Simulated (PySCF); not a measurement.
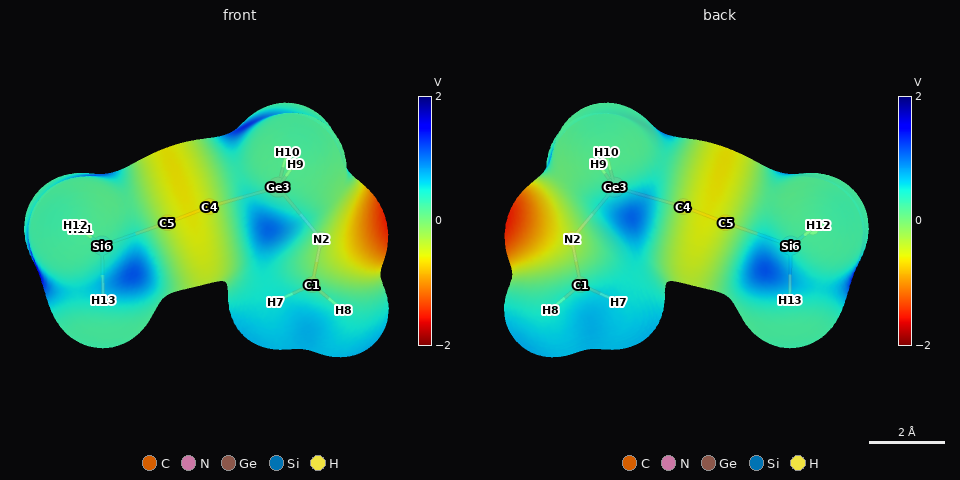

The picture shows: C3H7GeNSi (SMILES C=[N][GeH2][C]#C[SiH3]). The electrostatic potential painted on the density surface at 0.002 e/bohr³, seen from the front and from behind; red is negative and blue positive.

Geometry: GFN2-xTB.

Level of theory: B3LYP/def2-SVPD, SCF density, gas phase (PySCF).

```xyz
13

C     2.7338   -0.1434   -0.6661
N     2.5865    0.9137   -0.0152
Ge    1.0794    1.6053    0.7559
C    -0.4811    0.5367    0.5133
C    -1.4094   -0.2137    0.3035
Si   -2.8602   -1.3266    0.0106
H     1.9394   -0.8645   -0.8885
H     3.7193   -0.3936   -1.0554
H     1.4158    1.7413    2.2075
H     0.9116    2.9524    0.1273
H    -3.4412   -1.6695    1.3100
H    -3.8234   -0.6087   -0.8267
H    -2.3750   -2.5291   -0.6725
```

> Describe the electrostatic potential map.

The most negative region (about −1.5 V) lies over N2, the most positive (about +1.5 V) over Si6. N2 is a likely acceptor of a hydrogen bond.

> What dipole moment does the calculation give?

Its dipole moment is 1.45 D.

Run time: the TDDFT B3LYP/def2-SVPD run behind this (13 atoms in its input) took 69 s of wall time on one thread of Arm Neoverse N1, with a peak memory of 0.85 GiB. The host was shared with other jobs, which can slow a run.
